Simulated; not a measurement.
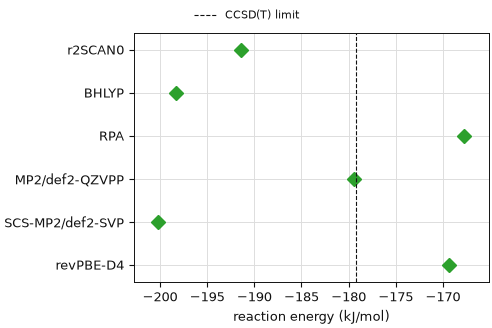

Electronic reaction energy of CH₇InN₂ ([CH3][In]([NH2])[NH2]) + BH₃TeO₂ (OB(O)[TeH]) → CH₆InNTe ([CH3][In]([NH2])[TeH]) + BNH₄O₂ (NB(O)O) (SMILES in brackets) at several levels (functionals in def2-TZVPP unless a basis is named), isolated molecules at PBE0-D4 triple-zeta geometries, minima by their frequencies, no zero-point or thermal terms. The line is frozen-core CCSD(T) at the basis limit (MP2 extrapolated from triple and quadruple zeta, plus CCSD(T) less MP2 in a smaller set). RPA holds a correlation term that converges slowly with the basis, so part of the distance to the limit is basis error. No dispersion term is added to r2SCAN0 and BHLYP. The distance of MP2/def2-QZVPP and SCS-MP2/def2-SVP to the limit includes basis error. Core potentials past Kr.

Question: Which level comes closest to the line (CCSD(T) limit), and which misses most?

Answer: Closest MP2/def2-QZVPP (−179.5 kJ/mol), against −179.3 kJ/mol; farthest SCS-MP2/def2-SVP (−200.2 kJ/mol).

Question: What do zero-point energy and temperature add?

Answer: Zero-point change 5.8 kJ/mol; at 298.15 K and 1 bar the CCSD(T) limit plus thermal terms gives an enthalpy of reaction of −174.1 and a free energy of −170.8 kJ/mol (harmonic PBE0-D4 modes, ideal gas).

Known limits of this run: outer-core shells are correlated without core-valence functions, which makes the correlated values less sure; spin-orbit coupling is left out, and with In and Te it can shift these values.
